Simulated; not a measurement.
# Run report: C6H18Si2, geometry relaxation

System: C6H18Si2, SMILES C[Si](C)(C)[Si](C)(C)C.
Method: RKS PBE-D4/def2-SVP.

The geometry comes from this level: GFN2-xTB. Figures and captions count atoms from 1; the log counts them from 0 in places.

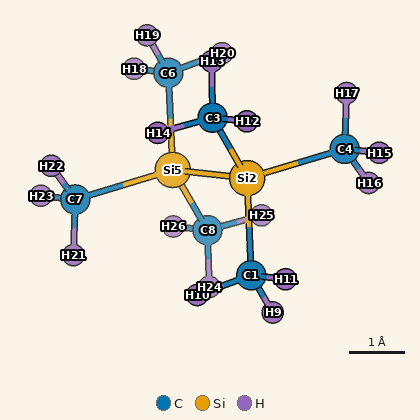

*The starting structure (ball-and-stick view, seen at a tilt; atoms are numbered from 1 in the order of the input).*

Bond lengths as drawn: C–H 1.07 to 1.09 Å, C–Si 1.91 Å and Si–Si 2.35 Å.

Input file
```yaml
crystal:
  periodic: [false, false, false]
  atoms:
    - { symbol: C, position_ang: [-1.8581, -0.7421, -1.64368] }
    - { symbol: Si, position_ang: [-1.15865, -0.18569, 0.04986] }
    - { symbol: C, position_ang: [-2.10675, 1.39671, 0.5619] }
    - { symbol: C, position_ang: [-1.60172, -1.54787, 1.32043] }
    - { symbol: Si, position_ang: [1.15859, 0.18603, -0.04995] }
    - { symbol: C, position_ang: [1.85704, 0.74828, 1.64208] }
    - { symbol: C, position_ang: [1.60224, 1.54337, -1.32505] }
    - { symbol: C, position_ang: [2.10729, -1.39838, -0.55568] }
    - { symbol: H, position_ang: [-1.38943, -1.66617, -1.97812] }
    - { symbol: H, position_ang: [-1.66785, 0.00852, -2.41615] }
    - { symbol: H, position_ang: [-2.93, -0.91426, -1.60116] }
    - { symbol: H, position_ang: [-3.17895, 1.22774, 0.60944] }
    - { symbol: H, position_ang: [-1.79881, 1.73681, 1.53861] }
    - { symbol: H, position_ang: [-1.93217, 2.2057, -0.14553] }
    - { symbol: H, position_ang: [-2.67296, -1.72271, 1.36823] }
    - { symbol: H, position_ang: [-1.14128, -2.48852, 1.06035] }
    - { symbol: H, position_ang: [-1.26775, -1.27598, 2.3204] }
    - { symbol: H, position_ang: [2.92871, 0.92179, 1.59921] }
    - { symbol: H, position_ang: [1.37939, 1.67246, 1.97983] }
    - { symbol: H, position_ang: [1.67551, -0.001, 2.41086] }
    - { symbol: H, position_ang: [1.28375, 1.26479, -2.31773] }
    - { symbol: H, position_ang: [1.12645, 2.48974, -1.07325] }
    - { symbol: H, position_ang: [2.6736, 1.71723, -1.37385] }
    - { symbol: H, position_ang: [1.78739, -1.75229, -1.53437] }
    - { symbol: H, position_ang: [1.93997, -2.19926, 0.13912] }
    - { symbol: H, position_ang: [3.1796, -1.22979, -0.60186] }
basis:
  gaussian: { orbitals: def2-SVP }
hamiltonian:
  xc: pbe
  dispersion: d4
relax:
  f_tol: 0.03
  max_steps: 200
```

Run on 8 threads of Arm Neoverse V1, 24 GiB of memory available, shared host.

Launch command:
```bash
dft run input.yaml --threads 8 --pin off --max-ram 22528MiB --backend cpu --events-out ev --progress --plain --runs-dir out
```

What the program printed
```
The last accepted step is kept in [file] (removed where the run ends without a failure and the disk answers)
Engine: dft, aarch64-unknown-linux-gnu
Functional definition: PBE
  parameter kappa = 0.804
  parameter beta = 0.06672455060314922
  exchange = pbe_x(kappa = kappa, mu = beta*pi^2/3)
  correlation = pbe_c(beta = beta)
2384 factors; their error is unknown
mean field evaluation 1: about -22210.1993 eV, gradient 1.2e2 eV
mean field evaluation 2: about -22166.4707 eV, gradient 1.6e2 eV
mean field evaluation 4: about -22245.3567 eV, gradient 6.6e0 eV
mean field evaluation 8: about -22245.4998 eV, gradient 6.1e-2 eV
mean field evaluation 16: about -22245.3789 eV, gradient 1.5e-4 eV
mean field -22245.37892289 eV, -817.5025969568 hartree, gradient 5.6e-5 eV, S^2 0.000000; 0 other end points of the search recorded, 0 dependent functions left out
the calculation of the forces begins
reference -22245.37897096 eV, -817.5025987234 hartree; 41, 41 occupied and 169, 169 virtual orbitals, 2384 factors
relax step   1: F+E_penalty+E_count = -22246.05862480 eV  Δ(F+E_penalty+E_count) = +0.000e0 eV  max|allowed force component| = 9.676e-1 eV/Å  Δτ_max = 0.0000 Å  (28 SCF iters, accepted)
these checks for a lower state are left out or cut short: starts, cluster_reference, orbital_swaps, neighbouring_geometries, increment
2384 factors; their error is unknown
mean field -22245.56959333 eV, -817.5096039663 hartree, gradient 2.3e-5 eV, S^2 0.000000; 0 other end points of the search recorded, 0 dependent functions left out
the calculation of the forces begins
reference -22245.56964085 eV, -817.5096057125 hartree; 41, 41 occupied and 169, 169 virtual orbitals, 2384 factors
relax step   2: F+E_penalty+E_count = -22246.25768375 eV  Δ(F+E_penalty+E_count) = -1.991e-1 eV  max|allowed force component| = 3.829e-1 eV/Å  Δτ_max = 0.0886 Å  (28 SCF iters, accepted)
these checks for a lower state are left out or cut short: starts, cluster_reference, orbital_swaps, neighbouring_geometries, increment
2384 factors; their error is unknown
mean field evaluation 32: about -22245.5910 eV, gradient 2.5e-5 eV
mean field -22245.59104600 eV, -817.5103923375 hartree, gradient 2.5e-5 eV, S^2 0.000000; 0 other end points of the search recorded, 0 dependent functions left out
the calculation of the forces begins
reference -22245.59109346 eV, -817.5103940815 hartree; 41, 41 occupied and 169, 169 virtual orbitals, 2384 factors
relax step   3: F+E_penalty+E_count = -22246.27888836 eV  Δ(F+E_penalty+E_count) = -2.120e-2 eV  max|allowed force component| = 7.248e-2 eV/Å  Δτ_max = 0.0218 Å  (29 SCF iters, accepted)
these checks for a lower state are left out or cut short: starts, cluster_reference, orbital_swaps, neighbouring_geometries, increment
2384 factors; their error is unknown
mean field -22245.59169807 eV, -817.5104163004 hartree, gradient 1.1e-5 eV, S^2 0.000000; 0 other end points of the search recorded, 0 dependent functions left out
the calculation of the forces begins
reference -22245.59174552 eV, -817.5104180441 hartree; 41, 41 occupied and 169, 169 virtual orbitals, 2384 factors
relax step   4: F+E_penalty+E_count = -22246.27978358 eV  Δ(F+E_penalty+E_count) = -8.952e-4 eV  max|allowed force component| = 2.835e-2 eV/Å  Δτ_max = 0.0056 Å  (22 SCF iters, accepted)
```

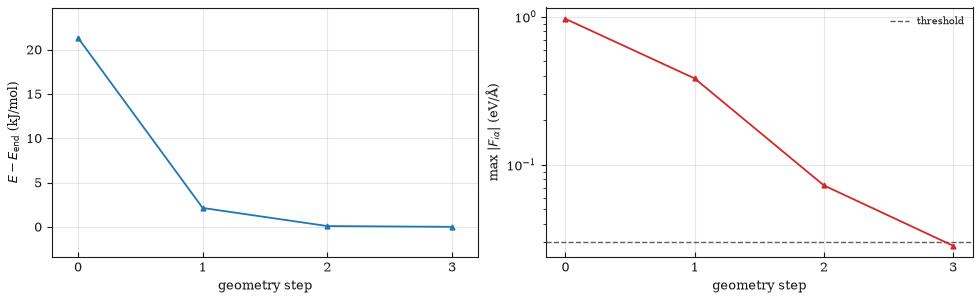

*Progress of the relaxation, step by step (the first geometry is step 0 here and step 1 in the log).*

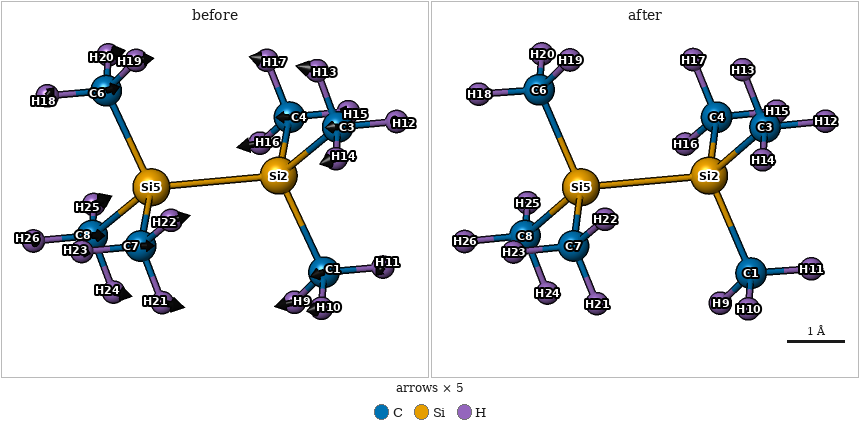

*Before (left) and after (right) the relaxation, at one scale (ball-and-stick view, seen at a tilt). The black arrows give the displacements, magnified 5 times.*

After 3 geometry steps the energy has fallen by 21.3 kJ/mol. Largest force component: 0.97 eV/Å at the start, 0.028 eV/Å at the end. The atom that moves furthest after the best rigid fit is H16 (0.087 Å). By element the largest moves are H 0.087 Å, C 0.055 Å, Si 0.007 Å. Distances before and after: C8–H25 1.073 → 1.110 Å, C3–H13 1.079 → 1.110 Å, C1–H10 1.094 → 1.110 Å, Si2–Si5 2.349 → 2.362 Å. (Atoms are counted from 1 in the order of the input.)

```
2384 factors; their error is unknown
mean field -22245.59169807 eV, -817.5104163004 hartree, gradient 1.3e-5 eV, S^2 0.000000; 1 other end points of the search recorded, 0 dependent functions left out
the calculation of the forces begins
reference -22245.59174552 eV, -817.5104180441 hartree; 41, 41 occupied and 169, 169 virtual orbitals, 2384 factors
Total energy: -22246.27983102 eV, -817.5357047201 hartree
Atom 0 at    -1.805516    -0.736384    -1.656925 Å, force    -0.002683    -0.001220    -0.002253 eV/Å
Atom 1 at    -1.165095    -0.187257     0.048581 Å, force     0.028250     0.004408    -0.001929 eV/Å
Atom 2 at    -2.057874     1.413138     0.560569 Å, force    -0.003546     0.001983     0.000576 eV/Å
Atom 3 at    -1.550489    -1.546527     1.323057 Å, force    -0.002881    -0.002419     0.002161 eV/Å
Atom 4 at     1.164699     0.186806    -0.049706 Å, force    -0.028355    -0.004492     0.001733 eV/Å
Atom 5 at     1.804251     0.741039     1.654461 Å, force     0.002797     0.000947     0.002562 eV/Å
Atom 6 at     1.550533     1.542439    -1.327899 Å, force     0.002803     0.002681    -0.001812 eV/Å
Atom 7 at     2.057956    -1.414851    -0.556904 Å, force     0.003269    -0.001796    -0.001091 eV/Å
Atom 8 at    -1.315432    -1.675656    -1.986826 Å, force     0.001196     0.001541     0.002271 eV/Å
Atom 9 at    -1.608578     0.036744    -2.428114 Å, force     0.001410     0.000226     0.002694 eV/Å
Atom 10 at    -2.901085    -0.917035    -1.630143 Å, force     0.002447     0.000173    -0.000714 eV/Å
Atom 11 at    -3.156131     1.255460     0.611677 Å, force     0.002358     0.001216     0.000205 eV/Å
Atom 12 at    -1.719028     1.760903     1.558303 Å, force     0.001770    -0.001907    -0.001335 eV/Å
Atom 13 at    -1.866612     2.230242    -0.165364 Å, force     0.001740    -0.002324    -0.000091 eV/Å
Atom 14 at    -2.643369    -1.735307     1.383199 Å, force     0.002584    -0.000191     0.000414 eV/Å
Atom 15 at    -1.056131    -2.502588     1.053297 Å, force     0.001000     0.002454    -0.001350 eV/Å
Atom 16 at    -1.200462    -1.258785     2.335940 Å, force     0.001087     0.001541    -0.002301 eV/Å
Atom 17 at     2.899755     0.922056     1.627547 Å, force    -0.002354    -0.000328     0.000767 eV/Å
Atom 18 at     1.313690     1.681067     1.981480 Å, force    -0.001267    -0.001531    -0.002385 eV/Å
Atom 19 at     1.607346    -0.029921     2.427827 Å, force    -0.001400    -0.000287    -0.002685 eV/Å
Atom 20 at     1.201907     1.251265    -2.340276 Å, force    -0.001199    -0.001394     0.002156 eV/Å
Atom 21 at     1.055184     2.498985    -1.061683 Å, force    -0.000863    -0.002465     0.001259 eV/Å
Atom 22 at     2.643354     1.731790    -1.387309 Å, force    -0.002574     0.000286    -0.000573 eV/Å
Atom 23 at     1.719598    -1.765225    -1.553901 Å, force    -0.001692     0.001878     0.001470 eV/Å
Atom 24 at     1.866430    -2.230103     0.171024 Å, force    -0.001626     0.002339     0.000337 eV/Å
Atom 25 at     3.156208    -1.257147    -0.607971 Å, force    -0.002272    -0.001319    -0.000087 eV/Å
Dipole moment:    -0.000002    -0.000010     0.000019 e Å
```

Trajectory as extended XYZ (Å, eV, eV/Å), 4 frames, from step=1 to step=4
```
26
Properties=species:S:1:pos:R:3:forces:R:3 step=1 energy=-22246.05863
C    -1.8581   -0.7421   -1.6437    0.6449   0.3597   0.4831
Si   -1.1586   -0.1857    0.0499   -0.7857  -0.1264   0.0236
C    -2.1067    1.3967    0.5619    0.5451  -0.6502  -0.4841
C    -1.6017   -1.5479    1.3204    0.3095   0.8298  -0.4196
Si    1.1586    0.1860   -0.0500    0.7809   0.1198  -0.0168
C     1.8570    0.7483    1.6421   -0.6845  -0.1329  -0.5417
C     1.6022    1.5434   -1.3251   -0.3497  -0.4799   0.7759
C     2.1073   -1.3984   -0.5557   -0.5751   0.9067  -0.1636
H    -1.3894   -1.6662   -1.9781    0.3201  -0.6238  -0.1866
H    -1.6679    0.0085   -2.4162    0.0755   0.4031  -0.3579
H    -2.9300   -0.9143   -1.6012   -0.7790  -0.0777   0.1381
H    -3.1789    1.2277    0.6094   -0.7724  -0.2611  -0.0414
H    -1.7988    1.7368    1.5386    0.3670   0.3489   0.9490
H    -1.9322    2.2057   -0.1455    0.1356   0.5273  -0.4542
H    -2.6730   -1.7227    1.3682   -0.8158   0.0034  -0.0448
H    -1.1413   -2.4885    1.0603    0.5180  -0.9077  -0.2510
H    -1.2677   -1.2760    2.3204    0.2390   0.1755   0.6447
H     2.9287    0.9218    1.5992    0.7726   0.1142  -0.1476
H     1.3794    1.6725    1.9798   -0.2264   0.4782   0.1294
H     1.6755   -0.0010    2.4109   -0.1227  -0.5259   0.4843
H     1.2837    1.2648   -2.3177   -0.3793  -0.2768  -0.9676
H     1.1264    2.4897   -1.0733   -0.3303   0.6060   0.1609
H     2.6736    1.7172   -1.3739    0.8094   0.0466   0.0968
H     1.7874   -1.7523   -1.5344   -0.2193  -0.1941  -0.6615
H     1.9400   -2.1993    0.1391   -0.2419  -0.9281   0.8720
H     3.1796   -1.2298   -0.6019    0.7645   0.2654  -0.0196
26
Properties=species:S:1:pos:R:3:forces:R:3 step=2 energy=-22246.25768
C    -1.7953   -0.7375   -1.6665    0.0975   0.1222   0.2675
Si   -1.1625   -0.1864    0.0492    0.1317   0.0128  -0.0059
C    -2.0477    1.4254    0.5644    0.0673  -0.3345  -0.1603
C    -1.5375   -1.5521    1.3304   -0.0369   0.3072  -0.2166
Si    1.1617    0.1863   -0.0494   -0.1266  -0.0250   0.0083
C     1.7939    0.7426    1.6648   -0.1088  -0.0580  -0.2841
C     1.5377    1.5464   -1.3359    0.0264  -0.2175   0.3051
C     2.0484   -1.4262   -0.5592   -0.0877   0.3829  -0.0095
H    -1.3110   -1.6735   -1.9960    0.0762  -0.1474  -0.0154
H    -1.5996    0.0309   -2.4368    0.0144   0.1068  -0.0612
H    -2.8839   -0.9122   -1.6253   -0.2397  -0.0507  -0.0523
H    -3.1367    1.2530    0.6095   -0.2436   0.0191   0.0173
H    -1.7190    1.7684    1.5580    0.0992   0.0633   0.2274
H    -1.8609    2.2388   -0.1580    0.0396   0.1128  -0.1215
H    -2.6259   -1.7274    1.3791   -0.2272  -0.0718   0.0557
H    -1.0541   -2.5042    1.0608    0.1289  -0.2062  -0.0791
H    -1.1927   -1.2664    2.3394    0.0595   0.0607   0.1481
H     2.8820    0.9198    1.6229    0.2383   0.0579   0.0501
H     1.3058    1.6786    1.9930   -0.0523   0.1122   0.0040
H     1.6018   -0.0239    2.4361   -0.0271  -0.1377   0.0903
H     1.1998    1.2561   -2.3432   -0.0954  -0.0865  -0.2213
H     1.0482    2.4998   -1.0717   -0.0823   0.1392   0.0551
H     2.6260    1.7234   -1.3825    0.2259   0.0832  -0.0436
H     1.7155   -1.7736   -1.5530   -0.0583  -0.0246  -0.1547
H     1.8638   -2.2374    0.1600   -0.0632  -0.2031   0.2243
H     3.1373   -1.2536   -0.6062    0.2442  -0.0173  -0.0279
26
Properties=species:S:1:pos:R:3:forces:R:3 step=3 energy=-22246.27889
C    -1.8076   -0.7368   -1.6575    0.0302   0.0205   0.0585
Si   -1.1631   -0.1870    0.0492   -0.0725  -0.0135   0.0014
C    -2.0602    1.4140    0.5620    0.0264  -0.0649  -0.0186
C    -1.5527   -1.5480    1.3247    0.0074   0.0518  -0.0520
Si    1.1627    0.1864   -0.0500    0.0719   0.0116   0.0012
C     1.8062    0.7423    1.6553   -0.0298  -0.0213  -0.0585
C     1.5530    1.5430   -1.3298   -0.0071  -0.0519   0.0496
C     2.0604   -1.4158   -0.5577   -0.0321   0.0595   0.0130
H    -1.3157   -1.6759   -1.9849   -0.0105   0.0008  -0.0102
H    -1.6087    0.0381   -2.4263   -0.0079  -0.0080  -0.0086
H    -2.9035   -0.9161   -1.6269    0.0136  -0.0015  -0.0110
H    -3.1582    1.2510    0.6105    0.0168   0.0143   0.0034
H    -1.7209    1.7584    1.5606   -0.0083   0.0136  -0.0039
H    -1.8673    2.2288   -0.1657   -0.0065   0.0129   0.0094
H    -2.6468   -1.7327    1.3809    0.0203  -0.0057   0.0070
H    -1.0579   -2.5029    1.0520   -0.0049  -0.0047   0.0152
H    -1.2026   -1.2572    2.3364   -0.0018  -0.0152   0.0074
H     2.9018    0.9228    1.6242   -0.0132  -0.0001   0.0115
H     1.3133    1.6820    1.9794    0.0091   0.0000   0.0106
H     1.6078   -0.0303    2.4265    0.0088   0.0091   0.0076
H     1.2047    1.2486   -2.3412    0.0033   0.0157  -0.0039
H     1.0572    2.4983   -1.0609    0.0028   0.0080  -0.0151
H     2.6471    1.7286   -1.3846   -0.0199   0.0048  -0.0083
H     1.7208   -1.7618   -1.5558    0.0087  -0.0138   0.0042
H     1.8672   -2.2300    0.1708    0.0097  -0.0065  -0.0099
H     3.1582   -1.2526   -0.6076   -0.0144  -0.0156   0.0003
26
Properties=species:S:1:pos:R:3:forces:R:3 step=4 energy=-22246.27978
C    -1.8055   -0.7364   -1.6569   -0.0027  -0.0012  -0.0023
Si   -1.1651   -0.1873    0.0486    0.0283   0.0044  -0.0019
C    -2.0579    1.4131    0.5606   -0.0035   0.0020   0.0006
C    -1.5505   -1.5465    1.3231   -0.0029  -0.0024   0.0022
Si    1.1647    0.1868   -0.0497   -0.0284  -0.0045   0.0017
C     1.8043    0.7410    1.6545    0.0028   0.0009   0.0026
C     1.5505    1.5424   -1.3279    0.0028   0.0027  -0.0018
C     2.0580   -1.4149   -0.5569    0.0033  -0.0018  -0.0011
H    -1.3154   -1.6757   -1.9868    0.0012   0.0015   0.0023
H    -1.6086    0.0367   -2.4281    0.0014   0.0002   0.0027
H    -2.9011   -0.9170   -1.6301    0.0024   0.0002  -0.0007
H    -3.1561    1.2555    0.6117    0.0024   0.0012   0.0002
H    -1.7190    1.7609    1.5583    0.0018  -0.0019  -0.0013
H    -1.8666    2.2302   -0.1654    0.0017  -0.0023  -0.0001
H    -2.6434   -1.7353    1.3832    0.0026  -0.0002   0.0004
H    -1.0561   -2.5026    1.0533    0.0010   0.0025  -0.0014
H    -1.2005   -1.2588    2.3359    0.0011   0.0015  -0.0023
H     2.8998    0.9221    1.6275   -0.0024  -0.0003   0.0008
H     1.3137    1.6811    1.9815   -0.0013  -0.0015  -0.0024
H     1.6073   -0.0299    2.4278   -0.0014  -0.0003  -0.0027
H     1.2019    1.2513   -2.3403   -0.0012  -0.0014   0.0022
H     1.0552    2.4990   -1.0617   -0.0009  -0.0025   0.0013
H     2.6434    1.7318   -1.3873   -0.0026   0.0003  -0.0006
H     1.7196   -1.7652   -1.5539   -0.0017   0.0019   0.0015
H     1.8664   -2.2301    0.1710   -0.0016   0.0023   0.0003
H     3.1562   -1.2571   -0.6080   -0.0023  -0.0013  -0.0001
```

Results in brief

| quantity | value |
| --- | --- |
| outcome | converged |
| total energy | −22246.2798 eV |
| mean-field energy | −22245.5917 eV |
| SCF solution under orbital rotations | stable |
| largest force (length of the vector) at the end | 0.029 eV/Å |
| wall time | 11 s (CPU time 80 s) |
| peak memory | 0.37 GiB |
